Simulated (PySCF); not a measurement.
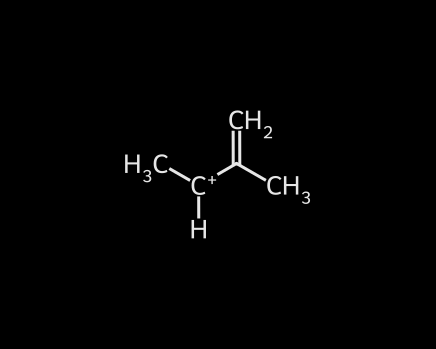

Source: calculation with PySCF.

Skeletal drawing of a molecule. The species has charge +1 and is a spin singlet.

> Write the SMILES.

C=C(C)[CH+]C

> Give the formula, hydrogens included.

C5H9, charge +1.

> An optimisation with PBE0-D3(BJ)/def2-SVP gave a structure of which point group?

Cs. Other conformers may differ.

Cost: the PBE0-D3(BJ)/def2-SVP geometry optimisation behind this (14 atoms in its input) needed 20 s of wall time on one thread (processor not recorded).
